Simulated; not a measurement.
# ZrTi3N4: properties of a relaxed candidate, part 4 of 4

The task, for ZrTi3N4: compute bands, density of states and charges, tighten the relaxation, test it by its phonons and repeat the electronic structure at other levels of theory.

DFT PBE, scalar-relativistic, plane waves, PAW.

## (7) The same geometry with r2SCAN

Contents of input.yaml:

```yaml
crystal:
  lattice:
    - [4.3562792, 0.0, 0.0]
    - [0.0, 4.3562792, 0.0]
    - [0.0, 0.0, 4.3562792]
  atoms:
    - { symbol: Zr, position: [0.0, 0.0, 0.0] }
    - { symbol: Ti, position: [0.5, 0.5, 0.0] }
    - { symbol: Ti, position: [0.0, 0.5, 0.5] }
    - { symbol: Ti, position: [0.5, 0.0, 0.5] }
    - { symbol: "N", position: [0.0, 0.0, 0.5] }
    - { symbol: "N", position: [0.5, 0.0, 0.0] }
    - { symbol: "N", position: [0.0, 0.5, 0.0] }
    - { symbol: "N", position: [0.5, 0.5, 0.5] }
basis:
  ecutwfc: 500
kpoints:
  mp_grid: { grid: [10, 10, 10] }
  band_path:
    path:
      - [[0.0, 0.0, 0.0], [0.0, 0.5, 0.0], [0.5, 0.5, 0.0], [0.0, 0.0, 0.0], [0.5, 0.5, 0.5], [0.0, 0.5, 0.0]]
      - [[0.5, 0.5, 0.5], [0.5, 0.5, 0.0]]
    npoints: 14
hamiltonian:
  xc: r2scan
scf:
  occupations: { method: gaussian, width: 0.1 }
  n_extra_bands: 20
output:
  forces: true
  stress: true
  eigenvalues: true
  populations: true
  dos: { projected: true, de: 0.02, nscf_kmesh: { grid: [12, 12, 12] } }
  bader: true
  write_density: true
  write_potential: true
  elf: true
  volumetric_format: npy
```

Launch:

```bash
> dft run input.yaml --threads 4 --pin off --max-ram 8192MiB --backend cpu --events-out ev --progress --plain --runs-dir out
```

Log:

```text
Warning: RAYON_NUM_THREADS=4 ignored (pool sized by the plan → 4); use --threads N
scf.n_extra_bands = 20 over 34 filled bands (N_el = 68.0): the run solves 54 bands
Engine: dft, aarch64-unknown-linux-gnu
Pseudopotentials: kind: paw
Pseudopotential: Zr, paw, valence charge 12, recommended cutoff 500 eV (meta_gga), Zr.paw
Pseudopotential: Ti, paw, valence charge 12, recommended cutoff 500 eV (meta_gga), Ti.paw
Pseudopotential: N, paw, valence charge 5, recommended cutoff 500 eV (meta_gga), N.paw
Functional definition: r2SCAN
  parameter k0 = 0.174
  parameter k1 = 0.065
  parameter a1 = 4.9479
  exchange = r2scan_x(k0 = k0, k1 = k1, a1 = a1)
  correlation = r2scan_c
Crystal: 8 atoms, lattice volume = 82.670 Å³
Basis set: ecut = 500 eV, 2103 PW (Γ), exchange–correlation on 128×128×128 points (64 copies of the dense FFT grid, shifted against one another)
Bands: 54, of which v1, the nominal top of the filled ones, is band 34 counted from 1 (33 counted from 0)
Symmetry: 48 space group operations
Space group: Pm-3m (ITA 221), of the structure as read, at distance tolerance 4.4e-5 Å
k-points: 56 of 1000
Non-local potential: Zr, projectors of the file, l = 0: 3, l = 1: 2, l = 2: 2, l = 3: 2
Non-local potential: Ti, projectors of the file, l = 0: 3, l = 1: 2, l = 2: 3, l = 3: 1
Non-local potential: N, projectors of the file, l = 0: 2, l = 1: 2, l = 2: 1
PAW form: soft (Blöchl's): semilocal exchange-correlation on the pseudo side does not see the compensation charge
PAW frozen core: Zr, regenerated for the run's functional (the file was generated under x = pbe(κ = 0.804, μ = 0.2195149727645171), c = pbe(β = 0.06672455060314922))
PAW frozen core: Ti, regenerated for the run's functional (the file was generated under x = pbe(κ = 0.804, μ = 0.2195149727645171), c = pbe(β = 0.06672455060314922))
PAW frozen core: N, regenerated for the run's functional (the file was generated under x = pbe(κ = 0.804, μ = 0.2195149727645171), c = pbe(β = 0.06672455060314922))
PAW one-centre angular grid: Zr, 590 points (default); XC on 160 Gauss nodes
PAW one-centre angular grid: Ti, 590 points (default); XC on 160 Gauss nodes
PAW one-centre angular grid: N, 302 points (default); XC on 160 Gauss nodes
Initial density: superposition of atomic densities (neutral atoms: chi_scale 0, normalization atom), corrected by the library's trained network
Initial wavefunctions: pseudopotential atomic-orbital guess
Functional: x = r2scan, c = r2scan; τ floored in thin density (d = 2e-4 eV/Å³)
SCF iter   1: F=—  HF=-13262.127261 eV  |F-HF|=—  |Δ(HF+E_count)|=         —  Δρ=1.84e-2  dr2=3.34e-1  dr2_τ=5.23e-1  ethr=1.77e-3  ⟨swp⟩=5.2  Hψ=11763  notcnv=0  defer=109
preconditioner: auto → Kerker (q_TF=auto, 2.641 Å⁻¹)  [metal: Δε(μ)=0.015 eV  Ē_g=11.104 eV  σ=0.100 eV  W_gap=0.08  n_scr=26 (ndim 8)  ℏωp=24.5 eV  f_vac=0.000  D(μ)=3.86/eV (n_scr^D=32)]
SCF iter   2: F=—  HF=-13262.417306 eV  |F-HF|=—  |Δ(HF+E_count)|=   2.90e-1  Δρ=6.82e-3  dr2=2.25e-2  dr2_τ=7.43e-3  ethr=4.92e-4  ⟨swp⟩=2.0  Hψ=5026  notcnv=0  defer=630
SCF iter   3: F=—  HF=-13262.420262 eV  |F-HF|=—  |Δ(HF+E_count)|=   2.96e-3  Δρ=4.11e-3  dr2=7.35e-3  dr2_τ=6.68e-4  ethr=3.30e-5  ⟨swp⟩=1.8  Hψ=2882  notcnv=0  defer=630
SCF iter   4: F=—  HF=-13262.422478 eV  |F-HF|=—  |Δ(HF+E_count)|=   2.22e-3  Δρ=7.80e-4  dr2=5.25e-4  dr2_τ=8.94e-5  ethr=1.08e-5  ⟨swp⟩=2.5  Hψ=4134  notcnv=0  defer=630
SCF iter   5: F=—  HF=-13262.422571 eV  |F-HF|=—  |Δ(HF+E_count)|=   9.24e-5  Δρ=2.47e-4  dr2=3.60e-5  dr2_τ=5.85e-6  ethr=7.71e-7  ⟨swp⟩=2.0  Hψ=3377  notcnv=0  defer=630
SCF iter   6: F=—  HF=-13262.422615 eV  |F-HF|=—  |Δ(HF+E_count)|=   4.47e-5  Δρ=7.65e-5  dr2=4.74e-6  dr2_τ=3.04e-7  ethr=5.30e-8  ⟨swp⟩=2.0  Hψ=3656  notcnv=0  defer=630
SCF iter   7: F=—  HF=-13262.422619 eV  |F-HF|=—  |Δ(HF+E_count)|=   3.36e-6  Δρ=2.78e-5  dr2=6.84e-7  dr2_τ=5.95e-8  ethr=6.97e-9  ⟨swp⟩=2.9  Hψ=4552  notcnv=0  defer=630
SCF iter   8: F=-13262.422619 eV  HF=-13262.422619 eV  |F-HF|=2.94e-8  |Δ(HF+E_count)|=   1.34e-7  Δρ=7.82e-6  dr2=4.60e-8  dr2_τ=1.03e-8  ethr=1.47e-10  ⟨swp⟩=14.3  Hψ=18699  notcnv=0
SCF 1 converged in 8 iterations: F = -13262.422619 eV  dr2 = 4.60e-8
NSCF: frozen V_eff on 86 k-points
NSCF: frozen V_eff on 84 k-points
SCF converged after 8 iterations
Free energy (F): -13262.422619 eV
Harris-Foulkes:  -13262.422619 eV  (|F-HF|=2.94e-8)
Internal energy: -13262.404190 eV  (E = F + TS)
E sigma→0 (E₀):  -13262.413405 eV
Entropy (-TS):   -0.018429 eV (-2.304 meV/atom)
Fermi energy:    17.142184 eV
--- Per-component energies (eV) ---
  E_band       = -378.728024
  E_kinetic    = 1688.461603
  E_local      = -3055.747793  (includes V_loc(G=0)·N_el)
  E_nonlocal   = 273.574819
  E_hartree    = 1155.172405
  E_xc         = -682.647479
  E_vxc        = -960.183400  (∫ρ·V_xc dr)
  E_paw        = -6653.204150  (= ΣΔE_a)
  E_vpaw       = -694.240479  (= ΣTr[D̂ρ^β])
  E_aug_tail   = 0.000360  (compensation charges beyond the density's cutoff)
  E_vtau       = 59.058546  (kinetic-family band-sum trace: ∫τ·v_τ [+ j·A + Jᵃ·Aᵃ] dr)
  E_ewald      = -5986.970583
  E_core_change = -1.043371  (= ΣΔE_core)
  E_smearing   = -0.018429  (= −TS)
  E_closure    = 0.000000  (closes the sum)
  Σ components = -13262.422619   (vs F -13262.422619, Δ=0.00e0)
--- Forces (eV/Å), atoms counted from 1 ---
  atom   1  Zr    -0.00000000    -0.00000000     0.00000000
  atom   2  Ti     0.00000000     0.00000000     0.00000000
  atom   3  Ti     0.00000000     0.00000000     0.00000000
  atom   4  Ti     0.00000000    -0.00000000     0.00000000
  atom   5  N      0.00000000     0.00000000     0.00000000
  atom   6  N     -0.00000000    -0.00000000    -0.00000000
  atom   7  N      0.00000000     0.00000000    -0.00000000
  atom   8  N      0.00000000    -0.00000000     0.00000000
  max |Σ_I F_I| component: 1.40e-28 eV/Å
--- Stress (GPa, compression-positive) ---
       -2.437369       0.000000       0.000000
        0.000000      -2.437369       0.000000
       -0.000000       0.000000      -2.437369
  P = ⅓ Tr σ = -2.4374 GPa (-24.374 kbar)
--- Band table (eV; the first three rows and the last of 56) ---
  k-point 0: bands = ["-43.3254", "-43.2570", "-43.2570", "-33.7132", "-18.6759", "-18.6759", "-18.6759", "-18.4857", "-18.4857", "-18.4857", "-18.3862", "-18.3862", "-18.3862", "-11.2984", "-11.2984", "-11.2984", "-0.7621", "0.1543", "0.1543", "0.6148", "11.2946", "11.2946", "11.2946", "13.3225", "13.3225", "13.3225", "13.9498", "13.9498", "13.9498", "14.0414", "14.0414", "14.0414", "14.6110", "14.6110", "14.6110", "16.5518", "16.5518", "16.5518", "17.7895", "17.7895", "18.6315", "19.1303", "19.1303", "19.2237", "19.2237", "19.2237", "20.2318", "20.7826", "20.7826", "20.7826", "21.9725", "22.5988", "22.5988", "27.1623"]
  k-point 1: bands = ["-43.3239", "-43.2585", "-43.2570", "-33.7131", "-18.6716", "-18.6716", "-18.6700", "-18.4873", "-18.4869", "-18.4869", "-18.3946", "-18.3890", "-18.3890", "-11.3140", "-11.2990", "-11.2990", "-0.6952", "0.1876", "0.2096", "0.6405", "11.1898", "11.2871", "11.2871", "13.0156", "13.0156", "13.0935", "13.6473", "13.7400", "13.7400", "14.0903", "14.0987", "14.4655", "14.4655", "14.6566", "14.6566", "16.4733", "16.7663", "16.7663", "17.8129", "18.1905", "18.7229", "19.2105", "19.2105", "19.2241", "19.2371", "19.2838", "20.2690", "20.7625", "20.7625", "20.7747", "22.1686", "22.5904", "22.8125", "27.2057"]
  k-point 2: bands = ["-43.3196", "-43.2627", "-43.2569", "-33.7130", "-18.6595", "-18.6595", "-18.6527", "-18.4915", "-18.4910", "-18.4910", "-18.4185", "-18.3963", "-18.3963", "-11.3544", "-11.3006", "-11.3006", "-0.5132", "0.2765", "0.3409", "0.7247", "10.9384", "11.2678", "11.2678", "12.5522", "12.5522", "12.5601", "12.9026", "13.1224", "13.6538", "13.6538", "14.1904", "14.1904", "14.2346", "15.4730", "15.4730", "16.2521", "17.2615", "17.2615", "17.8748", "18.7657", "18.8924", "19.1489", "19.1489", "19.2250", "19.5574", "19.6390", "20.3674", "20.6870", "20.6870", "20.7553", "22.5596", "22.7036", "23.3714", "27.2744"]
  k-point 55: bands = ["-43.2790", "-43.2790", "-43.2790", "-33.7091", "-18.8336", "-18.6911", "-18.6911", "-18.6911", "-18.3854", "-18.3854", "-18.3699", "-18.3699", "-18.3699", "-11.3937", "-11.3937", "-11.3937", "1.4110", "1.7001", "1.7001", "1.7001", "8.7117", "8.7117", "8.7117", "9.3728", "10.7456", "10.7456", "11.4659", "11.4659", "11.4659", "11.4936", "11.4936", "11.4936", "18.5865", "18.5865", "18.5992", "18.5992", "18.5992", "18.9544", "18.9544", "18.9544", "19.1993", "21.1851", "21.1851", "21.1851", "22.4033", "22.4033", "22.4033", "22.5724", "22.5724", "22.5724", "22.7173", "23.1602", "23.1602", "23.1602"]
--- Löwdin populations: 8 sites ---
  site symbol       q [e]
     0     Zr     11.2185
     1     Ti     11.0640
     2     Ti     11.0640
     3     Ti     11.0640
     4      N      5.8148
     5      N      5.8148
     6      N      5.8148
     7      N      5.8817
  spilling = 0.003875 (of n_electrons = 68.000000)
--- Bader charges: 8 sites ---
  site symbol  charge [e]  shift [e]
     0     Zr      2.1340     0.0001
     1     Ti      1.7954     0.0005
     2     Ti      1.7954     0.0005
     3     Ti      1.7954     0.0005
     4      N     -1.8861     0.0004
     5      N     -1.8861     0.0004
     6      N     -1.8861     0.0004
     7      N     -1.8619     0.0005
  estimated error of the sums over rays = 5.1e-4 e
```

Run time: 35 s. Hardware: 4 threads of Arm Neoverse V1, shared host; peak memory 0.76 GiB.

Per atom:

```
atom  Löwdin electrons  Bader charge (e)  Bader volume (Å³)
 Zr1             11.22             +2.13               10.1
 Ti2             11.06             +1.80                8.2
 Ti3             11.06             +1.80                8.2
 Ti4             11.06             +1.80                8.2
  N5              5.81             -1.89               11.8
  N6              5.81             -1.89               11.8
  N7              5.81             -1.89               11.8
  N8              5.88             -1.86               12.4
```

The Löwdin counts miss 0.26 of the 68 electrons, which the atomic orbitals do not span, so they are no charges.

From bands.tsv, the levels nearest the Fermi level at the path's corners, in eV from the Fermi level:

```tsv
point	band 31	band 32	band 33	band 34	band 35	band 36	band 37	band 38
Γ	-3.10	-3.10	-2.53	-2.53	-2.53	-0.59	-0.59	-0.59
X	-3.44	-3.44	-2.08	-1.92	0.64	0.64	0.95	0.98
M	-5.22	-4.48	0.64	0.77	1.05	1.05	1.23	1.43
Γ	-3.10	-3.10	-2.53	-2.53	-2.53	-0.59	-0.59	-0.59
R	-5.65	-5.65	1.44	1.44	1.46	1.46	1.46	1.81
X	-3.44	-3.44	-2.08	-1.92	0.64	0.64	0.95	0.98
R	-5.65	-5.65	1.44	1.44	1.46	1.46	1.46	1.81
M	-5.22	-4.48	0.64	0.77	1.05	1.05	1.23	1.43
```

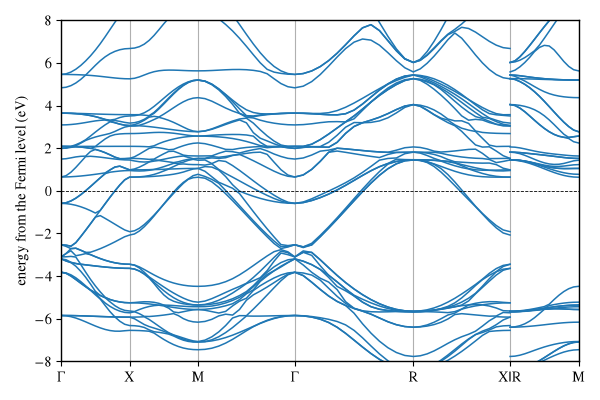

Bands along the path. Deeper bands lie below the window drawn.

Counts of states by energy window (eV from the Fermi level), total and by projection:

```csv
from,to,total,Zr 4d,Ti 3d,N 2p
-8,-7,2.08,0.25,0.32,1.18
-7,-6,4.60,0.45,0.61,2.97
-6,-5,9.50,0.71,2.09,6.32
-5,-4,5.55,0.29,1.27,3.79
-4,-3,2.02,0.09,0.35,1.51
-3,-2,0.38,0.05,0.17,0.15
-2,-1,1.12,0.17,0.71,0.22
-1,0,2.53,0.29,1.83,0.36
0,1,4.78,0.30,3.81,0.55
1,2,9.11,0.22,7.90,0.81
2,3,5.43,0.52,3.99,0.54
3,4,8.20,2.99,3.41,1.28
4,5,3.78,0.43,1.99,1.11
5,6,1.89,0.63,0.49,0.34
```

Below -8 eV lie 40 or so more states.

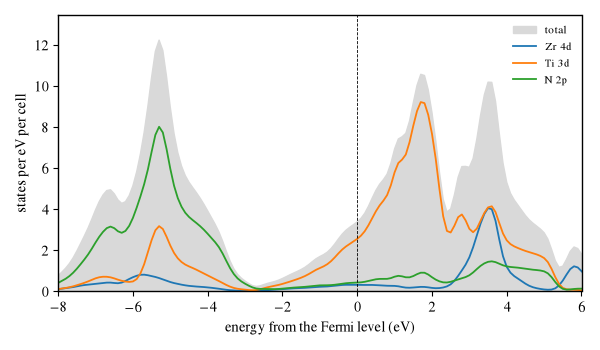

Total and projected density of states, smoothed over about 0.40 eV.

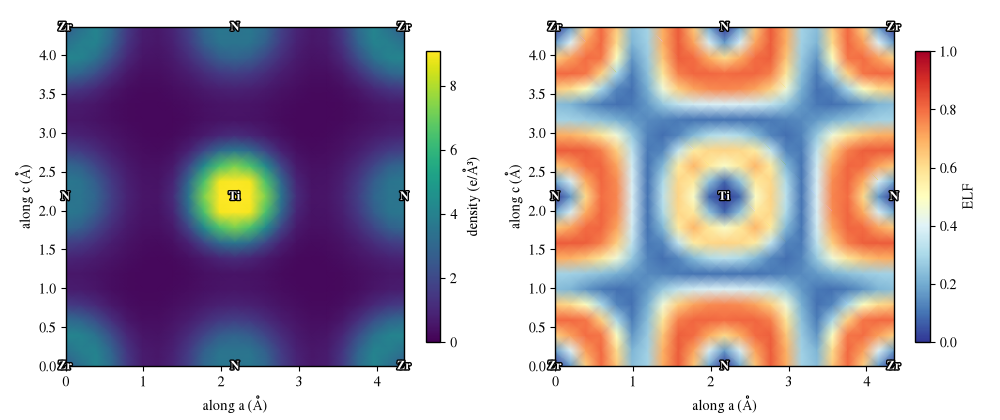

Density (left) and ELF (right) in a lattice plane of the grid's cell (edges 4.36 and 4.36 Å, at 0.000 of the third edge), which holds Zr and Ti and N. Only atoms in the plane are labelled; the density scale stops at 9.07 e/Å³. Both are smooth fields of the valence electrons: close to the nuclei they are not physical.

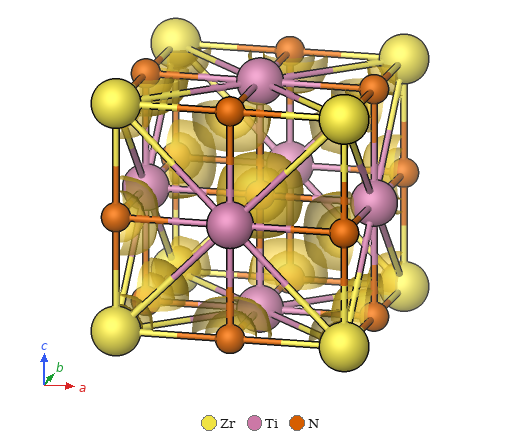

Surface of ELF = 0.77, drawn in one cell.

The highest ELF values outside the cores: 0.83 in the shell around N, 0.6 Å from N.

## (8) Variant: dispersion d4

Contents of input.yaml:

```yaml
crystal:
  lattice:
    - [4.3562792, 0.0, 0.0]
    - [0.0, 4.3562792, 0.0]
    - [0.0, 0.0, 4.3562792]
  atoms:
    - { symbol: Zr, position: [0.0, 0.0, 0.0] }
    - { symbol: Ti, position: [0.5, 0.5, 0.0] }
    - { symbol: Ti, position: [0.0, 0.5, 0.5] }
    - { symbol: Ti, position: [0.5, 0.0, 0.5] }
    - { symbol: "N", position: [0.0, 0.0, 0.5] }
    - { symbol: "N", position: [0.5, 0.0, 0.0] }
    - { symbol: "N", position: [0.0, 0.5, 0.0] }
    - { symbol: "N", position: [0.5, 0.5, 0.5] }
basis:
  ecutwfc: 500
kpoints:
  mp_grid: { grid: [10, 10, 10] }
hamiltonian:
  xc: r2scan
  dispersion: d4
scf:
  occupations: { method: gaussian, width: 0.1 }
output:
  forces: true
  eigenvalues: true
  stress: true
```

Launch:

```bash
> dft run input.yaml --threads 4 --pin off --max-ram 8192MiB --backend cpu --events-out ev --progress --plain --runs-dir out
```

Log, cut to the lines that bear on the results:

```text
Warning: RAYON_NUM_THREADS=4 ignored (pool sized by the plan → 4); use --threads N
[...]
[... 5 set-up lines as earlier in the session ...]
[...]
Crystal: 8 atoms, lattice volume = 82.670 Å³
[...]
  atom   5  N      0.00000000    -0.00000000    -0.00000000
  atom   6  N     -0.00000000    -0.00000000     0.00000000
  atom   7  N      0.00000000    -0.00000000    -0.00000000
  atom   8  N      0.00000000    -0.00000000    -0.00000000
[...]
--- Stress (GPa, compression-positive) ---
       -4.611653       0.000000       0.000000
        0.000000      -4.611653       0.000000
        0.000000       0.000000      -4.611653
  P = ⅓ Tr σ = -4.6117 GPa (-46.117 kbar)
--- Band table (eV; the first three rows and the last of 56) ---
[...]
```

Run time: 7.3 s. Hardware: 4 threads of Arm Neoverse V1, shared host; peak memory 0.67 GiB.

| run | ending | energy change | pressure (GPa) | gap (eV) | force (eV/Å) | cycles | time |
| --- | --- | --- | --- | --- | --- | --- | --- |
| step 7 | converged | 0 | -2.4 | 0.00 | 0.00 | 8 | 35 s |
| variant | converged | -114.5 meV/atom (offset of the dispersion model) | -4.6 | 0.00 | 0.00 | 8 | 7.3 s |

Changing the dispersion term moves the energy by -114.5 meV/atom, and the pressure goes from -2.4 to -4.6 GPa. The dispersion term adds attraction between atoms and pulls the pressure down.

## (9) The levels side by side

```csv
level,gap (eV),pressure (GPa),CPU time,against the first
PBE,0.00,0.0,1.7 min,× 1
r2SCAN,0.00,-2.4,2.3 min,× 1.4
```

All at the geometry relaxed with the first.

## (10) What came out

The summary covers parts 1 to 4.

| quantity | value |
| --- | --- |
| gap | none (metal) |
| states at the Fermi level | 3.44 per eV per cell |
| Bader charges | Zr +2.04, Ti +1.71, N -1.80 to -1.77 e |
| highest frequency on the q mesh | 698 cm⁻¹ |
| zero-point energy | 65.0 meV/atom |
| S and C_V at 300 K | 2.16 and 2.34 k_B/atom |
| gap (r2SCAN) | none (metal) |
| states at the Fermi level (r2SCAN) | 3.35 per eV per cell |
| Bader charges (r2SCAN) | Zr +2.13, Ti +1.80, N -1.89 to -1.86 e |

**Reading.** There is no gap at this level. Of the projected weight within 0.25 eV of the Fermi level, the largest part is Ti 3d (75 %). Bader charges reach 2.0 e, so charge transfer in this metal is strong. On the 2×2×2 q mesh all modes are real. The q mesh is coarse, so values between its points are rough. At 300 K the heat capacity has reached 78 % of the Dulong–Petit value. All levels find a metal. At this fixed cell r2SCAN gives -2.4 GPa, so it would relax to a smaller volume. For a metal these values are sensitive to the k mesh.
